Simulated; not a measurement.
**1T-SnF2 monolayer in a perpendicular field**

Aim: how the 1T-SnF2 monolayer screens a field along its normal, and what the field does to its bands. A positive field points along +c.

Program: an electronic-structure code. Level of theory: plane-wave DFT, RPBE-D3(BJ), built-in PAW, in the first sound run; inputs show where later runs differ. Results are calculated unless marked as measured.

### 1. The structure

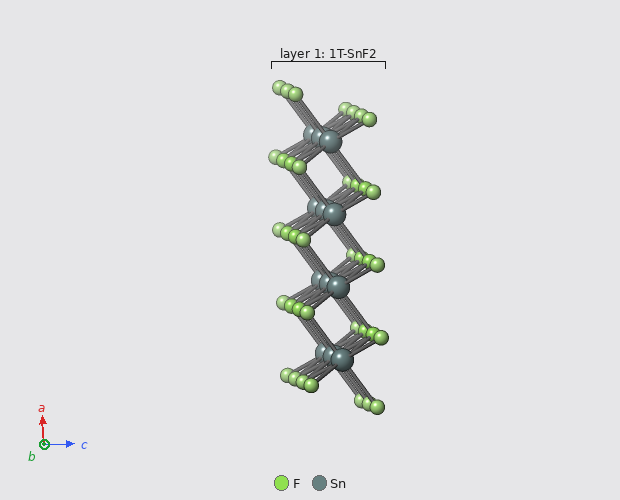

Start, viewed from the side, with the c axis across the page; fluorine green, tin teal. 3×2×1 cells are drawn. Some periodic images of atoms are drawn too.

The cell holds 3 atoms: 2 F and 1 Sn. Cell: a = 2.659 Å, b = 2.659 Å, c = 20.275 Å, α = 90.0°, β = 90.0°, γ = 120.0°. Vacuum lies along c.

As a file:

```cif
data_structure
_symmetry_space_group_name_H-M 'P 1'
_symmetry_Int_Tables_number 1
_cell_length_a 2.6587
_cell_length_b 2.6587
_cell_length_c 20.2750
_cell_angle_alpha 90.000
_cell_angle_beta 90.000
_cell_angle_gamma 120.000
_cell_volume 124.11
loop_
_atom_site_label
_atom_site_type_symbol
_atom_site_fract_x
_atom_site_fract_y
_atom_site_fract_z
_atom_site_occupancy
F1 F 0.66667 0.33333 0.44390 1
Sn2 Sn 0.00000 0.00000 0.50000 1
F3 F 0.33333 0.66667 0.55610 1
```

### 2. Relaxation

The starting cell is a guess, so the in-plane lattice and the atoms are relaxed first, with the slab cut off from its images along the normal. The program lengthens the vector along the normal by itself, so c and the volume that it reports differ from the typed ones.

input.yaml reads:

```yaml
crystal:
  lattice:
    - [2.658653, 0.0, 0.0]
    - [-1.3293265, 2.3024610378, 0.0]
    - [0.0, 0.0, 20.2749637288]
  atoms:
    - { symbol: F, position: [0.6666666667, 0.3333333333, 0.4438972183] }
    - { symbol: Sn, position: [0.0, 0.0, 0.5] }
    - { symbol: F, position: [0.3333333333, 0.6666666667, 0.5561027817] }
  periodic: [true, true, false]
kpoints:
  mp_grid: { grid: [12, 12, 1] }
hamiltonian:
  xc: rpbe
  dispersion: d3bj
scf:
  occupations: { method: fermi_dirac, width: 0.05 }
  convergence: { dr2_threshold: 1.0e-09 }
relax:
  f_tol: 0.004
  max_steps: 90
  cell: {}
output:
  write_potential: true
  write_density: true
  volumetric_format: npy
```

On the command line:

```console
$ dft run input.yaml --threads 2 --pin off --max-ram 3072MiB --backend cpu --events-out ev --progress --plain --runs-dir out
```

Numbers of over 12 decimals in the logs are rounded to 6 here.

The program printed:

```text
Warning: crystal.periodic: the lattice vector that does not repeat stood 0.000° off the slab's normal, 20.275 Å along it as the deck builds it. The run solves the slab on a vector along the normal, 28.350 Å long, with every atom where it was (on the deck's vector they left 18.00 Å outside them, and the widest stretch free of ions among them is 1.14 Å). A fractional position that the run reports is one of the run's ce [...]
Warning: relax.cell: scf.convergence.dr2_threshold = 1e-9 eV is looser than the 1.99104382658e-10 eV advised for a relaxation that steers and ends on the stress (1e-10 eV for each atom of the cell: 3, times the square of relax.cell.stress_2d_tol = 0.05 N/m over 12.3 Å (the atoms' height at the walk's start and 5 Å past either face), 4.073e-2 GPa, over a crystal's default 0.05). What an SCF threshold leaves in a stress goes as its square root, and in the free energy as the threshold itself, and one threshold admits the most on a small cell: [figures from the program's tests cut] Set scf.convergence.dr2_threshold to 1.99104382658e-10 eV or tighter. [rest of the remark cut]
crystal.periodic: the lattice vector that does not repeat stood 0.000° off the slab's normal, 20.275 Å along it as the deck builds it. The run solves the slab on a vector along the normal, 28.350 Å long, with every atom where it was (on the deck's vector they left 18.00 Å outside them, and the widest stretch free of ions among them is 1.14 Å). A fractional position that the run reports is one of the run's cell, which [...]
Engine: dft, aarch64-unknown-linux-gnu
Pseudopotentials: kind: paw
Pseudopotential: F, paw, valence charge 7, recommended cutoff 420 eV (normal), F.paw
Pseudopotential: Sn, paw, valence charge 14, recommended cutoff 420 eV (normal), Sn.paw
Functional definition: RPBE
  parameter kappa = 0.804
  parameter beta = 0.066725
  exchange = rpbe_x(kappa = kappa, mu = beta*pi^2/3)
  correlation = pbe_c(beta = beta)
Crystal: 3 atoms, lattice volume = 173.543 Å³
Basis set: ecut = 420 eV, 3461 PW (Γ), exchange–correlation on 36×36×384 points (8 copies of the dense FFT grid, shifted against one another)
Bands: 18, of which v1, the nominal top of the filled ones, is band 14 counted from 1 (13 counted from 0)
Symmetry: 12 space group operations
Space group: P-3m1 (ITA 164), of the structure as read, at distance tolerance 5.6e-5 Å
k-points: 19 of 144
Non-local potential: F, projectors of the file, l = 0: 2, l = 1: 2, l = 2: 1
Non-local potential: Sn, projectors of the file, l = 0: 2, l = 1: 2, l = 2: 2, l = 3: 2
PAW form: soft (Blöchl's): semilocal exchange-correlation on the pseudo side does not see the compensation charge
PAW frozen core: F, regenerated for the run's functional, and the local potential with it (the file was generated under x = pbe(κ = 0.804, μ = 0.219515), c = pbe(β = 0.066725))
PAW frozen core: Sn, regenerated for the run's functional, and the local potential with it (the file was generated under x = pbe(κ = 0.804, μ = 0.219515), c = pbe(β = 0.066725))
PAW one-centre angular grid: F, 110 points (default); XC on 64 Gauss nodes
PAW one-centre angular grid: Sn, 590 points (default); XC on 64 Gauss nodes
Initial density: superposition of atomic densities (neutral atoms: chi_scale 0, normalization atom), corrected by the library's trained network
Initial wavefunctions: pseudopotential atomic-orbital guess
Functional: x = rpbe, c = pbe(β = 0.066725)
SCF iter   1: F=—  HF=-7645.142388 eV  |F-HF|=—  |Δ(HF+E_count)|=         —  Δρ=8.84e-3  dr2=1.05e0  ethr=1.77e-3  ⟨swp⟩=14.7  Hψ=3724  notcnv=0
preconditioner: auto → LDOS  [insulator: Δε(μ)=0.130 eV  Ē_g=21.872 eV  σ=0.050 eV  W_gap=0.57  n_scr=18 (ndim 8)  ℏωp=14.9 eV  f_vac=0.819  D(μ)=0.82/eV (n_scr^D=8)  ε∞_Penn≈1.5  β→1.0]
SCF iter   2: F=—  HF=-7645.081672 eV  |F-HF|=—  |Δ(HF+E_count)|=   6.07e-2  Δρ=6.27e-3  dr2=4.46e-2  ethr=1.77e-3  ⟨swp⟩=5.7  Hψ=1071  notcnv=0  defer=1
SCF iter   3: F=—  HF=-7645.071153 eV  |F-HF|=—  |Δ(HF+E_count)|=   1.05e-2  Δρ=2.07e-3  dr2=6.88e-3  ethr=1.59e-4  ⟨swp⟩=6.1  Hψ=1503  notcnv=0  defer=1
SCF iter   4: F=—  HF=-7645.068936 eV  |F-HF|=—  |Δ(HF+E_count)|=   2.22e-3  Δρ=6.96e-4  dr2=1.08e-3  ethr=2.46e-5  ⟨swp⟩=4.9  Hψ=1003  notcnv=0  defer=1
SCF iter   5: F=—  HF=-7645.068661 eV  |F-HF|=—  |Δ(HF+E_count)|=   2.76e-4  Δρ=1.78e-4  dr2=2.74e-4  ethr=3.85e-6  ⟨swp⟩=3.9  Hψ=839  notcnv=0  defer=1
SCF iter   6: F=—  HF=-7645.068791 eV  |F-HF|=—  |Δ(HF+E_count)|=   1.30e-4  Δρ=1.01e-4  dr2=9.14e-5  ethr=9.80e-7  ⟨swp⟩=3.8  Hψ=802  notcnv=0  defer=1
SCF iter   7: F=—  HF=-7645.068914 eV  |F-HF|=—  |Δ(HF+E_count)|=   1.23e-4  Δρ=1.51e-5  dr2=5.09e-7  ethr=3.26e-7  ⟨swp⟩=4.7  Hψ=903  notcnv=0  defer=1
SCF iter   8: F=—  HF=-7645.068918 eV  |F-HF|=—  |Δ(HF+E_count)|=   3.94e-6  Δρ=4.37e-6  dr2=5.53e-8  ethr=1.82e-9  ⟨swp⟩=4.4  Hψ=1085  notcnv=0  defer=1
SCF iter   9: F=—  HF=-7645.068918 eV  |F-HF|=—  |Δ(HF+E_count)|=   7.12e-8  Δρ=1.19e-6  dr2=3.42e-8  ethr=1.97e-10  ⟨swp⟩=3.8  Hψ=736  notcnv=0  defer=1
SCF iter  10: F=—  HF=-7645.068918 eV  |F-HF|=—  |Δ(HF+E_count)|=   2.57e-8  Δρ=3.79e-7  dr2=1.45e-9  ethr=1.22e-10  ⟨swp⟩=2.8  Hψ=501  notcnv=0  defer=1
SCF iter  11: F=-7645.068918 eV  HF=-7645.068918 eV  |F-HF|=7.82e-11  |Δ(HF+E_count)|=   2.61e-9  Δρ=2.49e-7  dr2=1.19e-10  ethr=3.57e-12  ⟨swp⟩=14.5  Hψ=3012  notcnv=0
SCF 1 converged in 11 iterations: F = -7645.068918 eV  dr2 = 1.19e-10
  greatest PAW one-centre occupation: 0.999 electrons in one spin orbital (limit 2), on the Sn atom at site 1 (counted from 0), in its partial waves of l = 2
relax step   1: F+E_penalty+E_count = -7645.06891782 eV  Δ(F+E_penalty+E_count) = +0.000e0 eV  max|allowed force component| = 1.602e1 eV/Å  Δτ_max = 0.0000 Å  P = +90.284 N/m  Ω = 173.543 Å³  fix = [c, alpha, beta]  reactions: c +0.000 N/m  (11 SCF iters, accepted)
Crystal: 3 atoms, lattice volume = 179.608 Å³
Basis set: ecut = 420 eV, 3545 PW (Γ), exchange–correlation on 36×36×384 points (8 copies of the dense FFT grid, shifted against one another)
Initial density: handed on by an earlier stage of this run
Initial wavefunctions: those handed on with the density
iter 1 solved again at ethr=1.65e-3 eV; its pass at ethr=3.10e-3 eV (dr2=4.62e-1 eV) is discarded
SCF iter   1: F=—  HF=-7650.926275 eV  |F-HF|=—  |Δ(HF+E_count)|=         —  Δρ=1.87e-2  dr2=4.64e-1  ethr=1.65e-3  ⟨swp⟩=1.6  Hψ=3456  notcnv=0
preconditioner: auto → LDOS  [insulator: Δε(μ)=0.269 eV  Ē_g=21.265 eV  σ=0.050 eV  W_gap=0.86  n_scr=18 (ndim 8)  ℏωp=14.7 eV  f_vac=0.804  D(μ)=0.40/eV (n_scr^D=4)  ε∞_Penn≈1.5  β→1.0]
[...]
relax step  15: F+E_penalty+E_count = -7655.50661510 eV  Δ(F+E_penalty+E_count) = -4.150e-2 eV  max|allowed force component| = 4.944e-2 eV/Å  Δτ_max = 0.0928 Å  P = +0.335 N/m  Ω = 322.643 Å³  energy of the carried Pulay correction = -3.249e-2 eV  fix = [c, alpha, beta]  reactions: c +0.000 N/m  (8 SCF iters, accepted)
relax step  16: F+E_penalty+E_count = -7655.50044256 eV  Δ(F+E_penalty+E_count) = +6.173e-3 eV  max|allowed force component| = 5.658e-3 eV/Å  Δτ_max = 0.0527 Å  P = -0.223 N/m  Ω = 331.994 Å³  energy of the carried Pulay correction = -4.223e-2 eV  fix = [c, alpha, beta]  reactions: c -0.000 N/m  (8 SCF iters, accepted)
relax step  17: F+E_penalty+E_count = -7655.50406960 eV  Δ(F+E_penalty+E_count) = -3.627e-3 eV  max|allowed force component| = 4.338e-3 eV/Å  Δτ_max = 0.0128 Å  P = +0.012 N/m  Ω = 329.204 Å³  energy of the carried Pulay correction = -3.937e-2 eV  fix = [c, alpha, beta]  reactions: c +0.000 N/m  (7 SCF iters, accepted)
relax step  18: F+E_penalty+E_count = -7655.50413424 eV  Δ(F+E_penalty+E_count) = -6.463e-5 eV  max|allowed force component| = 9.160e-4 eV/Å  Δτ_max = 0.0010 Å  P = +0.003 N/m  Ω = 329.145 Å³  energy of the carried Pulay correction = -3.931e-2 eV  fix = [c, alpha, beta]  reactions: c +0.000 N/m  (5 SCF iters, accepted)
relax step  19: F+E_penalty+E_count = -7655.56867831 eV  Δ(F+E_penalty+E_count) = -6.454e-2 eV  max|allowed force component| = 4.547e-3 eV/Å  Δτ_max = 0.0000 Å  P = +0.817 N/m  Ω = 329.145 Å³  fix = [c, alpha, beta]  reactions: c +0.000 N/m  stress off target by 8.17e-1 N/m on what of the cell is left free  SCF on the basis re-selected at this cell (its energy is not comparable with the rows above)  (8 SCF iters)
relax step  20: F+E_penalty+E_count = -7655.57648926 eV  Δ(F+E_penalty+E_count) = -7.811e-3 eV  max|allowed force component| = 2.794e-3 eV/Å  Δτ_max = 0.0371 Å  P = +0.424 N/m  Ω = 337.392 Å³  energy of the carried Pulay correction = -3.763e-3 eV  fix = [c, alpha, beta]  reactions: c +0.000 N/m  (8 SCF iters, accepted)
relax step  21: F+E_penalty+E_count = -7655.57511136 eV  Δ(F+E_penalty+E_count) = +1.378e-3 eV  max|allowed force component| = 4.207e-4 eV/Å  Δτ_max = 0.0414 Å  P = -0.049 N/m  Ω = 346.692 Å³  energy of the carried Pulay correction = -9.159e-3 eV  fix = [c, alpha, beta]  reactions: c -0.000 N/m  (8 SCF iters, accepted)
Basis set: ecut = 420 eV, 6803 PW (Γ), exchange–correlation on 54×54×384 points (8 copies of the dense FFT grid, shifted against one another)
iter 1 solved again at ethr=1.99e-7 eV; its pass at ethr=3.10e-3 eV (dr2=5.57e-5 eV) is discarded
SCF iter   1: F=—  HF=-7655.584846 eV  |F-HF|=—  |Δ(HF+E_count)|=         —  Δρ=2.31e-4  dr2=2.70e-5  ethr=1.99e-7  ⟨swp⟩=4.7  Hψ=3649  notcnv=0
preconditioner: auto → none  [insulator: Δε(μ)=2.409 eV  Ē_g=18.021 eV  σ=0.050 eV  W_gap=1.00  n_scr=16 (ndim 8)  ℏωp=10.6 eV  f_vac=0.825  D(μ)=0.00/eV (n_scr^D=0)  ε∞_Penn≈1.3]
SCF iter   2: F=—  HF=-7655.585372 eV  |F-HF|=—  |Δ(HF+E_count)|=   5.26e-4  Δρ=1.02e-4  dr2=1.26e-5  ethr=9.65e-8  ⟨swp⟩=2.2  Hψ=630  notcnv=0
SCF iter   3: F=—  HF=-7655.585521 eV  |F-HF|=—  |Δ(HF+E_count)|=   1.49e-4  Δρ=6.36e-5  dr2=3.53e-6  ethr=4.49e-8  ⟨swp⟩=3.1  Hψ=580  notcnv=0
SCF iter   4: F=—  HF=-7655.585598 eV  |F-HF|=—  |Δ(HF+E_count)|=   7.72e-5  Δρ=5.63e-6  dr2=3.08e-8  ethr=1.26e-8  ⟨swp⟩=2.5  Hψ=651  notcnv=0
SCF iter   5: F=—  HF=-7655.585660 eV  |F-HF|=—  |Δ(HF+E_count)|=   6.15e-5  Δρ=6.59e-7  dr2=1.53e-9  ethr=1.10e-10  ⟨swp⟩=3.2  Hψ=758  notcnv=0
SCF iter   6: F=-7655.585660 eV  HF=-7655.585660 eV  |F-HF|=5.63e-10  |Δ(HF+E_count)|=   3.16e-8  Δρ=3.04e-7  dr2=1.09e-10  ethr=3.57e-12  ⟨swp⟩=16.1  Hψ=2821  notcnv=0
SCF 22 converged in 6 iterations: F = -7655.585660 eV  dr2 = 1.09e-10
relax step  22: F+E_penalty+E_count = -7655.58565986 eV  Δ(F+E_penalty+E_count) = -1.055e-2 eV  max|allowed force component| = 1.544e-3 eV/Å  Δτ_max = 0.0000 Å  P = +0.031 N/m  Ω = 346.692 Å³  fix = [c, alpha, beta]  reactions: c +0.000 N/m  stress off target by 3.09e-2 N/m on what of the cell is left free  SCF on the basis re-selected at this cell (its energy is not comparable with the rows above)  (6 SCF iters)
basis re-selected at this cell: Δ(F+E_penalty+E_count) = -1.055e-2 eV, ΔP = +0.080 N/m vs the last step (what re-selecting the basis moved, of the pressure what is left beyond the Pulay correction that the steps carried, after the strain that the cell walked since its last selection, with what the two solves' SCF thresholds leave and, on support functions, any second-order correction that the steps lacked; it is no measure of the basis error at this ecutwfc). The dense FFT grid was sized anew with the basis: this SCF ran on 27×27×192 points, the steps before it on 25×25×192, so part of this shift can come from that change (see relax.cell in the input reference). [rest of the remark cut]
WARN: The output density's exchange-correlation potential varies sharply where the density is thin. Do not read a vacuum level from v_tot or v_xc, or from such a field of the output density. On a cell that repeats whose density bears no net charge and no dipole along the vacuum's axis use v_es (v_loc + v_h of the components); under efield.dipole_correction with no amplitude use v_es + v_field, which holds any externa [...]
SCF converged after 6 iterations
Free energy (F): -7655.585660 eV
Harris-Foulkes:  -7655.585660 eV  (|F-HF|=5.63e-10)
Internal energy: -7655.585660 eV  (E = F + TS)
E sigma→0 (E₀):  -7655.585660 eV
Fermi energy:    -4.913711 eV
--- Per-component energies (eV) ---
  E_band       = -519.839119
  E_kinetic    = 597.367375
  E_local      = -37247.003014  (includes V_loc(G=0)·N_el)
  E_nonlocal   = 110.446890
  E_hartree    = 18397.980176
  E_xc         = -545.680287
  E_vxc        = -301.627983  (∫ρ·V_xc dr)
  E_paw        = -4541.469787  (= ΣΔE_a)
  E_vpaw       = -474.986481  (= ΣTr[D̂ρ^β])
  E_aug_tail   = 0.004125  (compensation charges beyond the density's cutoff)
  E_ewald      = 15573.967023
  E_disp       = -1.178820  (pairwise vdW)
  E_core_change = -0.019341  (= ΣΔE_core)
  E_smearing   = -0.000000  (= −TS)
  E_closure    = 0.000000  (closes the sum)
  Σ components = -7655.585660   (vs F -7655.585660, Δ=0.00e0)
--- Forces (eV/Å), atoms counted from 1 ---
  atom   1  F      0.00000000    -0.00000000     0.00154396
  atom   2  Sn     0.00000000    -0.00000000     0.00000000
  atom   3  F      0.00000000     0.00000000    -0.00154396
  max |Σ_I F_I| component: 2.59e-31 eV/Å
--- 2D stress c σ (N/m, compression-positive) ---
        0.030927      -0.000000      -0.000000
        0.000000       0.030927      -0.000000
       -0.000000      -0.000000       0.000000
  P = ½ c Tr σ = 0.0309 N/m
--- Band table (eV; the first three rows and the last of 19) ---
  k-point 0: bands = [... 10 lower, -9.7996, -9.7996, -9.3592, -8.1328, -3.7453, -0.4722 (-0.4736°), -0.1362, 0.4669]
  k-point 1: bands = [... 10 lower, -9.7673, -9.7174, -9.3385, -7.9917, -3.6127, -0.4429 (-0.4437°), -0.0400, 0.2803]
  k-point 2: bands = [... 10 lower, -9.7753, -9.6462, -9.3124, -7.6406, -3.2566, -0.6800 (-0.6800°), 0.1093, 0.2461]
  k-point 18: bands = [... 10 lower, -10.2254, -9.3570, -9.3570, -6.1542, -1.2222, -1.2222, -1.2009, 3.2218]
  ° read free of the cell's end (the report's vacuum.weakly_bound_levels)
--- Relaxed structure (18 steps of the walk, 18 accepted, 4 SCFs on fresh bases) ---
  F+E_penalty+E_count = -7655.58565986 eV   max|allowed force component| = 1.544e-3 eV/Å   (the final SCF, on the basis selected at the relaxed cell)
  cell:  # Å, volume = 346.6919 Å³
    - [3.757773, 0, 0]
    - [-1.878887, 3.254327, 0]
    - [0, 0, 28.349927]
  atoms:
    - { symbol: F, position: [0.666667, 0.333333, 0.319103] }
    - { symbol: Sn, position: [0, 0, 0.357584] }
    - { symbol: F, position: [0.333333, 0.666667, 0.396065] }
```

It took 4.2 min on 2 threads of Arm Neoverse N1, shared host; peak memory 0.56 GiB; 4.5 min of CPU time.

Step by step:

```
step  energy less that of the first step (eV)  largest force component (eV/Å)  volume (Å³)
   1                                   0.0000                         16.0198       173.54
   2                                  -5.7133                          8.6834       179.61
   3                                  -8.2481                          2.9426       183.55
   4                                  -9.1392                          1.1452       201.51
   5                                  -9.4669                          0.2288       220.24
   6                                  -9.4948                          0.0171       230.54
   7                                  -9.4962                          0.0033       229.36
  8*                                  -9.8281                          0.0094       229.36
   9                                 -10.0402                          0.1125       249.75
  10                                 -10.1482                          0.0917       270.46
  11                                 -10.1536                          0.0655       288.32
  12                                 -10.1604                          0.0037       284.71
 13*                                 -10.3292                          0.0027       284.71
  14                                 -10.3962                          0.0122       300.02
  15                                 -10.4377                          0.0494       322.64
  16                                 -10.4315                          0.0057       331.99
  17                                 -10.4352                          0.0043       329.20
  18                                 -10.4352                          0.0009       329.15
 19*                                 -10.4998                          0.0045       329.15
  20                                 -10.5076                          0.0028       337.39
  21                                 -10.5062                          0.0004       346.69
 22*                                 -10.5167                          0.0015       346.69
```

Relaxation steps marked * repeat the geometry before them on a plane-wave basis chosen anew for their cell, so energy and pressure can jump there.

Forces are held to the 12 operations that the run works with; a distortion that breaks them can't arise in this run.

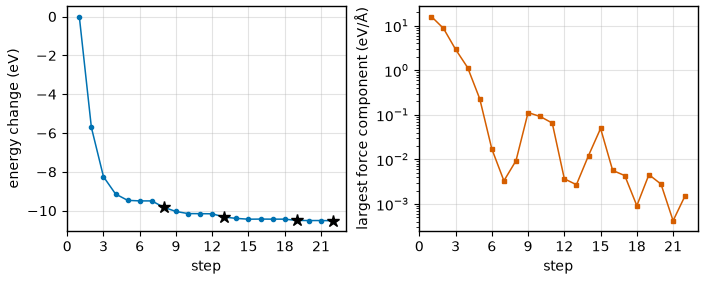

Energy and largest force along the relaxation. Stars mark steps on a basis chosen anew.

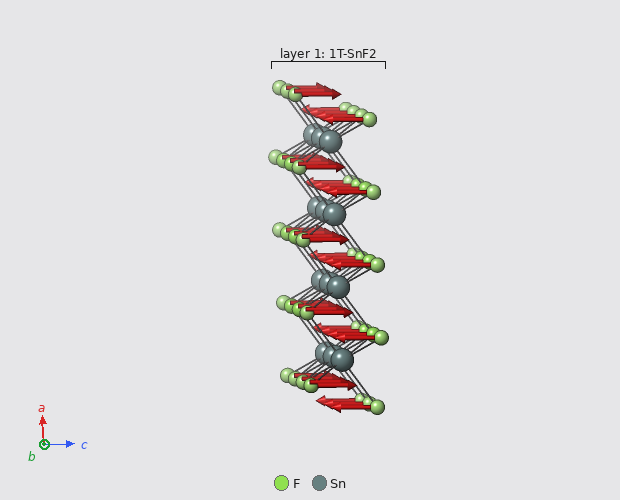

Displacements in the relaxation, exaggerated, measured against the changing cell; the longest in the cell stands for 0.05 Å. 3×2×1 cells are drawn. Some periodic images of atoms are drawn too.

```
cell as run  before  after   change
      a (Å)   2.659  3.758  +41.3 %
      b (Å)   2.659  3.758  +41.3 %
```

The atoms that moved most (Å, along periodic axes as changes of fractional coordinates times the final cell, across vacuum about the mean position):

```
atom     dx     dy      dz  length
  F3  0.000  0.000  -0.047   0.047
  F1  0.000  0.000   0.047   0.047
```

The relaxed structure:

```xyz
3
Lattice="3.7578 0.0000 0.0000 -1.8789 3.2543 0.0000 0.0000 0.0000 28.3499" Properties=species:S:1:pos:R:3
F     1.8789    1.0848    9.0466
Sn    0.0000    0.0000   10.1375
F     0.0000    2.1696   11.2284
```

This step gave:

| Property | Result |
| --- | --- |
| gap on the k-mesh | 2.409 eV |

The lattice constant a goes from 2.659 to 3.758 Å.

(Continued in part 2 of 3.)

[Logs are printed without paths, hosts, clocks, repeated set-up lines and the standing remarks that a program may print on its own settings, such as how far it seeks lower states.]

[Hosts, paths, dates, database ids (printed as entryN), source tags and the programs' standing remarks are cut or masked in the printed files.]

[Maps of the electrostatic potential energy from the program leave out the sawtooth potential of an applied field or a dipole correction, so their vacuum need not be flat; planar profiles and work functions include it.]
